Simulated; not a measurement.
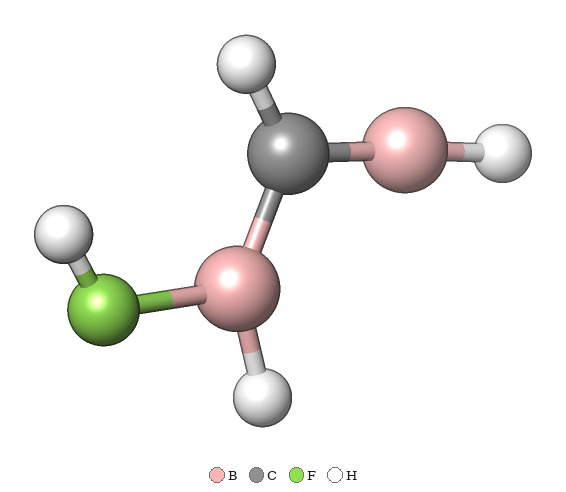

The species has charge +1 and is a spin singlet. The computed structure is the end point of a PBE-D4/def2-SVP optimisation. No frequency run is at hand to confirm it as a minimum. Method: RKS PBE-D4/def2-SVP.

Q: Estimate the dispersion correction.

A: −9.1 kJ/mol.

Run time: a run of the calculation behind this (8 atoms in its input) took 25 s (wall time) on 2 threads of Arm Neoverse V1. The host was shared, so the time is rough. The program was a development build.
